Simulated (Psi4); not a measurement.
## BH₃S₂: field calculation

System: BH₃S₂.
Method: HF/6-31G, RHF, dispersion D4, in an applied electric field, C-PCM solvent ethanol (Psi4 1.11).

The geometry comes from this level: PBE0-D4/def2-TZVP.

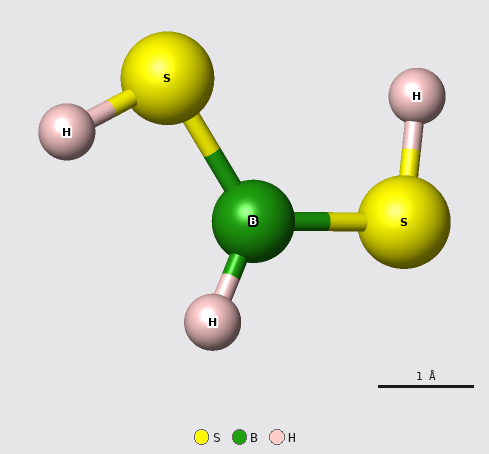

The structure (ball-and-stick view, seen at a tilt).

Outcome:

| quantity | value |
| --- | --- |
| outcome | refused by the program |
| hardware | 1 thread of Intel Xeon (Granite Rapids), 128 GiB of memory available, shared host |

Diagnosis:

Some settings of this run were drawn to be unusual or wrong (symmetry set to c2v (from c1)). The program refused the input: “Fatal Error: User specified point group (C2v(Z)) is not a subgroup of the highest detected point group (C1). If this is because the symmetry increased, try to start the calculation again from the last geometry, after checking any symmetry-dependent input, such as DOCC.”

Input (calc.py):
```python
import psi4

psi4.set_memory(1600000000)
psi4.set_num_threads(1)
psi4.set_output_file('psi4.out', False)

with open('bh3s2.xyz') as f:
    atoms = ''.join(f.readlines()[2:])
geom = psi4.geometry('0 1\n' + atoms + 'symmetry c2v\nno_reorient\nno_com')

psi4.set_options({
    'basis': '6-31G',
    'reference': 'rhf',
    'scf_type': 'pk',
    'perturb_h': True,
    'perturb_with': 'dipole',
    'perturb_dipole': [0.0, 0.0, 0.002],
    'pcm': True,
})
psi4.pcm_helper("""
  Units = Angstrom
  Medium {
    SolverType = CPCM
    Solvent = Ethanol
  }
  Cavity {
    Type = GePol
    RadiiSet = UFF
    Scaling = False
    Area = 0.3
    Mode = Implicit
  }
""")

energy_value, wavefunction = psi4.energy("hf-d4", return_wfn=True)
print('E =', round(energy_value, 9))
for k, v in sorted(psi4.core.scalar_variables().items()):
    print(f'{k:45s} {v:18.10f}')
```

File bh3s2.xyz:
```
6
BH3S2
S     -0.819900    -0.605200    -1.516500
B      0.091400    -0.453600     0.008900
S      0.333100     1.114800     0.829800
H     -1.145600     0.688100    -1.694600
H      0.535500    -1.462200     0.457500
H      1.047600     0.654100     1.868800
```

Command:
```bash
python calc.py
```

Log:
```
-----------------------------------------------------------------------
                               Psi4 1.11 release

    h
    h
    h

    -----------------------------------------------------------------------

    Memory:     1.5 GiB
    Threads:    1
                ecpint, einsums, f̶o̶r̶t̶e̶, gauxc, gcp, g̶d̶m̶a̶, geometric, g̶p̶u̶_̶d̶f̶c̶c̶,
                i̶n̶t̶e̶g̶r̶a̶t̶o̶r̶x̶x̶, i̶p̶i̶, libefp, m̶d̶i̶, m̶p̶2̶d̶, m̶r̶c̶c̶, ooo,
                o̶p̶e̶n̶f̶e̶r̶m̶i̶o̶n̶p̶s̶i̶4̶, pcmsolver, p̶s̶i̶4̶f̶o̶c̶k̶c̶i̶, p̶s̶i̶x̶a̶s̶,
                p̶y̶e̶i̶n̶s̶u̶m̶s̶, r̶e̶s̶p̶, s̶i̶m̶i̶n̶t̶, s̶n̶s̶m̶p̶2̶,
                v̶2̶r̶d̶m̶_̶c̶a̶s̶s̶c̶f̶
```

Standard output:
```
Traceback (most recent call last):
  [frames left out]
RuntimeError:
Fatal Error: User specified point group (C2v(Z)) is not a subgroup of the highest detected point group (C1). If this is because the symmetry increased, try to start the calculation again from the last geometry, after checking any symmetry-dependent input, such as DOCC.
```

Cost: the Psi4 run behind this (6 atoms in its input) lasted 0.71 s of wall time on one thread of Intel Xeon 6975P-C (Granite Rapids). The machine was shared with other jobs, which can slow a run.
